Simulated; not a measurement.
## C2H5FOSi: geometry relaxation (part 2 of 2)

Continued. System: C2H5FOSi. Method: UHF/STO-3G. It belongs to a series of runs on one base structure; here: start relaxed.

Geometry of the input (Å):
```
O  -1.0960  1.7181  0.6521
C  -0.5388  0.8525  1.1979
C  0.3787  -0.1019  0.5100
F  0.5227  -1.2680  1.2257
Si 0.0466  -0.5053  -1.2595
H  -0.5913  0.7643  2.2948
H  1.4387  0.3330  0.6219
H  -1.2732  -1.0697  -1.4201
H  0.1711  0.7149  -2.0755
H  1.0246  -1.4889  -1.7443
```

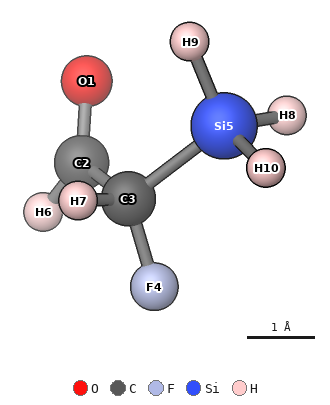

Figure 1. The geometry at step 6 of the log (ball-and-stick view, seen at a tilt; atoms are numbered from 1 in the order of the input).

```
mean field -14563.02943598 eV, -535.1814605963 hartree, gradient 1.8e-5 eV, S^2 0.499001; 3 other end points of the search recorded, 0 dependent functions left out
the calculation of the forces begins
reference -14563.02943598 eV, -535.1814605963 hartree; 24, 24 occupied and 10, 10 virtual orbitals, 499 factors
Total energy: -14563.02943598 eV, -535.1814605963 hartree
Atom 0 at    -1.351799     1.531959     0.518753 Å, force     0.001874    -0.006303    -0.006292 eV/Å
Atom 1 at    -0.515689     0.832438     1.201417 Å, force     0.012612    -0.002341     0.015205 eV/Å
Atom 2 at     0.474495    -0.161262     0.545465 Å, force     0.000178     0.000565     0.014753 eV/Å
Atom 3 at     0.500981    -1.335026     1.300988 Å, force    -0.009822     0.009385    -0.008578 eV/Å
Atom 4 at     0.062202    -0.474676    -1.280085 Å, force     0.002007    -0.004319    -0.000641 eV/Å
Atom 5 at    -0.479596     0.914478     2.295542 Å, force    -0.000329    -0.003510    -0.009647 eV/Å
Atom 6 at     1.473655     0.295516     0.609295 Å, force    -0.004875     0.003519    -0.003117 eV/Å
Atom 7 at    -1.281814    -0.919707    -1.408619 Å, force     0.002111     0.000985     0.000794 eV/Å
Atom 8 at     0.253589     0.735758    -2.000990 Å, force    -0.000996    -0.004616    -0.001568 eV/Å
Atom 9 at     0.947075    -1.470476    -1.778766 Å, force    -0.002761     0.006634    -0.000909 eV/Å
Dipole moment:     0.184293     0.016165    -0.059630 e Å
```

**Trajectory as extended XYZ (Å, eV, eV/Å), 11 frames, from step=1 to step=11**
```
10
Properties=species:S:1:pos:R:3:forces:R:3 step=1 energy=-14562.23154
O    -1.0960    1.7181    0.6521   -3.9962   5.7916  -3.8120
C    -0.5388    0.8525    1.1979    2.2903  -3.5195   4.3119
C     0.3787   -0.1019    0.5100    4.4836  -0.4832   0.3481
F     0.5227   -1.2680    1.2257   -0.6120  -1.5604   1.0941
Si    0.0466   -0.5053   -1.2595   -0.0112   0.0829  -2.9798
H    -0.5913    0.7643    2.2948    0.1052  -0.4972   0.2452
H     1.4387    0.3330    0.6219   -1.8667   0.1260  -0.7818
H    -1.2732   -1.0697   -1.4201    0.5477   0.3185   0.1751
H     0.1711    0.7149   -2.0755   -0.1569  -1.1486   0.7932
H     1.0246   -1.4889   -1.7443   -0.7836   0.8898   0.6060
10
Properties=species:S:1:pos:R:3:forces:R:3 step=2 energy=-14562.87514
O    -1.1305    1.7390    0.5811   -0.9820   1.8990  -1.3152
C    -0.4651    0.8922    1.1925   -0.2277  -2.4843   2.5315
C     0.4714   -0.1327    0.5254    0.8943   0.2314   0.1657
F     0.5142   -1.3089    1.2908   -0.0067   0.6427  -0.2101
Si    0.0454   -0.4884   -1.2747   -0.1687  -0.2658  -0.1320
H    -0.6934    0.6695    2.2747    0.5472   0.4240  -0.8909
H     1.4709    0.3484    0.5415   -0.1748  -0.4937   0.0592
H    -1.2750   -1.0147   -1.3678    0.0826   0.0094  -0.0096
H     0.1496    0.6939   -2.0516    0.0580   0.1009   0.0027
H     0.9956   -1.4492   -1.7090   -0.0223  -0.0635  -0.2014
10
Properties=species:S:1:pos:R:3:forces:R:3 step=3 energy=-14562.90947
O    -1.1398    1.7936    0.5893   -0.1446  -0.2719  -0.3056
C    -0.5709    0.8075    1.1907    0.8437   0.4799   2.1791
C     0.4699   -0.1466    0.5262   -0.8710  -0.2731  -0.0217
F     0.5105   -1.3249    1.2846    0.1864   0.3698  -0.1801
Si    0.0622   -0.5056   -1.2942   -0.0571  -0.0920   0.2655
H    -0.6079    0.7730    2.3362   -0.1223  -0.2646  -1.8745
H     1.4491    0.3479    0.5726    0.0638  -0.0074   0.1946
H    -1.2522   -1.0336   -1.3902   -0.0506  -0.0248  -0.0177
H     0.1610    0.6896   -2.0426    0.0375   0.2196  -0.1117
H     1.0012   -1.4520   -1.7695    0.1142  -0.1356  -0.1278
10
Properties=species:S:1:pos:R:3:forces:R:3 step=4 energy=-14562.86499 accepted=F
O    -1.2383    1.6469    0.5353   -0.1133   0.1209   0.6350
C    -0.5103    0.8446    1.2357   -0.8169  -0.2354  -1.4841
C     0.4108   -0.1707    0.5256    0.9117   0.8932   0.5800
F     0.4880   -1.3275    1.2763    0.0430  -0.6874   0.4226
Si    0.0724   -0.5211   -1.3079   -0.3068   0.5028   0.2395
H    -0.4478    0.8606    2.3214   -0.1879   0.2121   0.3831
H     1.3585    0.3859    0.6593    0.4187  -0.7336  -0.6418
H    -1.2571   -1.0072   -1.4331   -0.0146  -0.0059  -0.0979
H     0.2236    0.7204   -1.9843   -0.0123  -0.0946  -0.1724
H     0.9833   -1.4830   -1.8253    0.0782   0.0279   0.1359
10
Properties=species:S:1:pos:R:3:forces:R:3 step=5 energy=-14563.01866
O    -1.1915    1.7280    0.5542    0.1088  -0.2305   0.1359
C    -0.5209    0.8430    1.2116   -0.0469   0.0879   0.1202
C     0.4641   -0.1487    0.5343   -0.0802   0.1924   0.0595
F     0.5112   -1.3182    1.2912    0.0251  -0.0189   0.0615
Si    0.0572   -0.4990   -1.2857   -0.0459   0.0107   0.0197
H    -0.5942    0.7787    2.3132   -0.0126   0.0122  -0.3662
H     1.4542    0.3303    0.5851    0.0395  -0.0920  -0.0125
H    -1.2621   -1.0159   -1.3971   -0.0161   0.0104   0.0059
H     0.1772    0.7055   -2.0282    0.0071   0.0474  -0.0159
H     0.9879   -1.4547   -1.7758    0.0211  -0.0196  -0.0081
10
Properties=species:S:1:pos:R:3:forces:R:3 step=6 energy=-14563.02425
O    -1.2625    1.6585    0.5433    0.0184  -0.0379  -0.0051
C    -0.5202    0.8436    1.2029    0.1173  -0.1227   0.0193
C     0.4683   -0.1471    0.5371    0.0452  -0.0578   0.0255
F     0.5129   -1.3121    1.3083   -0.0581   0.0878  -0.0871
Si    0.0609   -0.4880   -1.2845   -0.0868  -0.0650   0.0115
H    -0.5504    0.8037    2.2990   -0.0787   0.0861   0.0330
H     1.4667    0.3129    0.5873   -0.0101   0.0568   0.0014
H    -1.2735   -0.9717   -1.3995    0.0587   0.0379  -0.0036
H     0.2125    0.7206   -2.0199    0.0140  -0.0395   0.0117
H     0.9683   -1.4714   -1.7710   -0.0200   0.0542  -0.0066
10
Properties=species:S:1:pos:R:3:forces:R:3 step=7 energy=-14563.02752
O    -1.2929    1.6155    0.5383   -0.0035  -0.0065  -0.0040
C    -0.5199    0.8370    1.2073    0.0490  -0.0619  -0.0251
C     0.4734   -0.1468    0.5386   -0.0284  -0.0053  -0.0101
F     0.5165   -1.3161    1.2991    0.0031  -0.0115   0.0104
Si    0.0605   -0.4857   -1.2838   -0.0194   0.0323   0.0507
H    -0.5353    0.8316    2.3049   -0.0243   0.0352  -0.0022
H     1.4680    0.3206    0.5924    0.0133   0.0073  -0.0050
H    -1.2807   -0.9434   -1.4023    0.0126   0.0093  -0.0008
H     0.2403    0.7160   -2.0212   -0.0057   0.0101  -0.0105
H     0.9532   -1.4798   -1.7702    0.0033  -0.0090  -0.0034
10
Properties=species:S:1:pos:R:3:forces:R:3 step=8 energy=-14563.02876
O    -1.3252    1.5676    0.5253    0.0193  -0.0200   0.0324
C    -0.5199    0.8297    1.2052   -0.0116   0.0082  -0.0091
C     0.4785   -0.1504    0.5419   -0.0243   0.0123  -0.0236
F     0.5209   -1.3217    1.2988    0.0196  -0.0254   0.0185
Si    0.0612   -0.4791   -1.2809    0.0049   0.0299   0.0197
H    -0.5161    0.8620    2.3031   -0.0126   0.0207  -0.0372
H     1.4717    0.3203    0.5984    0.0042  -0.0164   0.0001
H    -1.2870   -0.9135   -1.4020    0.0024  -0.0041   0.0011
H     0.2611    0.7203   -2.0172   -0.0043   0.0070   0.0014
H     0.9378   -1.4862   -1.7697    0.0025  -0.0121  -0.0031
10
Properties=species:S:1:pos:R:3:forces:R:3 step=9 energy=-14563.02910
O    -1.3369    1.5469    0.5184    0.0012  -0.0118   0.0209
C    -0.5205    0.8263    1.2035    0.0015   0.0316  -0.0263
C     0.4793   -0.1545    0.5442   -0.0166  -0.0002  -0.0149
F     0.5215   -1.3269    1.2997    0.0113  -0.0169   0.0132
Si    0.0615   -0.4762   -1.2791    0.0065   0.0146  -0.0022
H    -0.5056    0.8826    2.2994   -0.0061   0.0005   0.0010
H     1.4725    0.3157    0.6020    0.0055  -0.0098   0.0056
H    -1.2878   -0.9056   -1.4020   -0.0039  -0.0055   0.0000
H     0.2655    0.7259   -2.0103   -0.0028   0.0007   0.0018
H     0.9337   -1.4852   -1.7727    0.0032  -0.0034   0.0009
10
Properties=species:S:1:pos:R:3:forces:R:3 step=10 energy=-14563.02932
O    -1.3438    1.5411    0.5195    0.0027  -0.0064  -0.0033
C    -0.5182    0.8298    1.2026    0.0063  -0.0048  -0.0023
C     0.4769   -0.1578    0.5449   -0.0041   0.0105  -0.0031
F     0.5132   -1.3307    1.3006   -0.0060   0.0054  -0.0003
Si    0.0619   -0.4756   -1.2794    0.0038   0.0008  -0.0057
H    -0.4949    0.8962    2.2978    0.0021  -0.0001   0.0060
H     1.4728    0.3065    0.6045    0.0015  -0.0023   0.0043
H    -1.2851   -0.9116   -1.4051   -0.0039  -0.0045  -0.0004
H     0.2605    0.7297   -2.0069   -0.0018   0.0018   0.0035
H     0.9398   -1.4786   -1.7753   -0.0005  -0.0004   0.0013
10
Properties=species:S:1:pos:R:3:forces:R:3 step=11 energy=-14563.02944
O    -1.3518    1.5320    0.5188    0.0019  -0.0063  -0.0063
C    -0.5157    0.8324    1.2014    0.0126  -0.0023   0.0152
C     0.4745   -0.1613    0.5455    0.0002   0.0006   0.0148
F     0.5010   -1.3350    1.3010   -0.0098   0.0094  -0.0086
Si    0.0622   -0.4747   -1.2801    0.0020  -0.0043  -0.0006
H    -0.4796    0.9145    2.2955   -0.0003  -0.0035  -0.0096
H     1.4737    0.2955    0.6093   -0.0049   0.0035  -0.0031
H    -1.2818   -0.9197   -1.4086    0.0021   0.0010   0.0008
H     0.2536    0.7358   -2.0010   -0.0010  -0.0046  -0.0016
H     0.9471   -1.4705   -1.7788   -0.0028   0.0066  -0.0009
```

**Key numbers**

- outcome: converged
- total energy: −14563.0294 eV
- mean-field energy: −14563.0294 eV
- ⟨S²⟩: 0.499
- largest force (length of the vector) at the end: 0.020 eV/Å
- hardware: 1 thread of Arm Neoverse N1, 24 GiB of memory available, shared host
- wall time: 25 s
- peak memory: 0.13 GiB

**Remarks**

⟨S²⟩ is 0.50 against 0.00 for a pure state: the solution is spin-contaminated.
